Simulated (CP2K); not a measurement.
# Trioxane: O 1s absorption

Trioxane (C₃H₆O₃) as a free molecule: its O 1s excitations, computed by linear-response time-dependent DFT in CP2K (PBE with 45 % exact exchange, aug-cc-pVDZ basis) at a relaxed geometry; the core level is corrected by the GW2X method. Each line is drawn as a Gaussian of 0.6 eV full width. The dashed line marks the ionisation threshold.

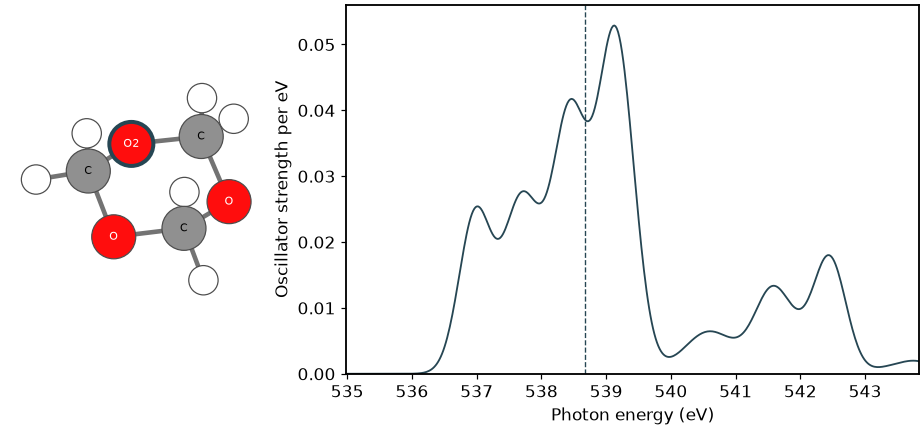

The first maximum lies at 537.0 eV, 1.7 eV below the threshold at 538.7 eV. O2 stands for three atoms with the same bonds; the curves are for one atom. Vibrations and relativity are left out; lines and thresholds can be off by up to about 3 eV. Above the threshold the continuum is cut into single lines by the finite basis, so their positions mean little.

Measured cost: 20 s on 2 threads of Arm Neoverse V2, shared host (CP2K, core-level spectrum, PBEh(45%), all-electron, C3H6O3, 12 atoms, basis aug-cc-pVDZ).
